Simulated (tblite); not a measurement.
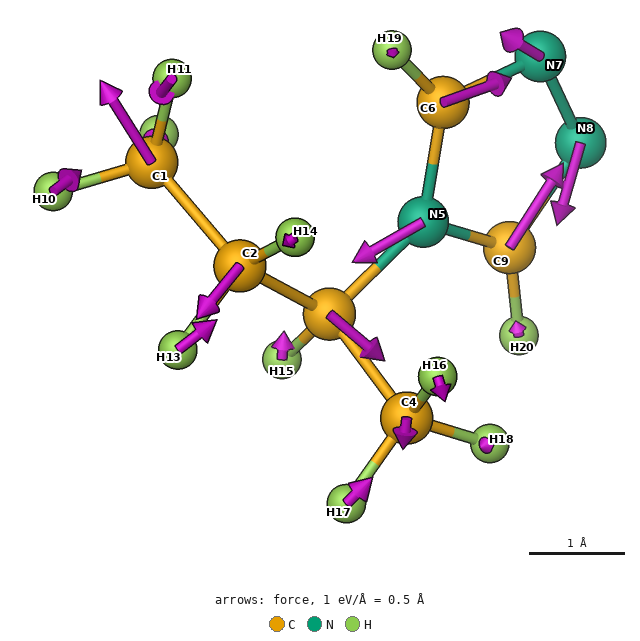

Starting geometry of C6H11N3 with the computed forces as purple arrows. The picture is a ball-and-stick view, seen at a tilt.

Theory: GFN2-xTB geometry optimisation, gas phase in tblite 0.8.0. 

Is this structure relaxed? If not, where do the atoms go?

Answer. It isn't relaxed: the largest force vector, on C atoms, is 2.18 eV/Å. The final displacements have little in common with the starting forces (cosine between the two patterns 0.13). The atom that moves furthest after the best rigid fit is an H atom (1.69 Å). Largest moves by element: H 1.69 Å, C 0.91 Å, N 0.75 Å. Some distances before and after: C–C 1.486 → 1.534 Å, C–H 1.130 → 1.092 Å, C–N 1.336 → 1.299 Å, N–N 1.306 → 1.342 Å. Bond angles that change, for instance: C–C–C 105.3° → 111.7°, C–N–C 122.7° → 128.2°, C–C–N 104.7° → 109.9°. Among other motions, torsion angles change about C–N by about 55°, C–C by about 55°. After 142 geometry steps the energy has fallen by 68.2 kJ/mol. The run took 0.77 s on 1 thread of Arm Neoverse V2, with other jobs on the host.
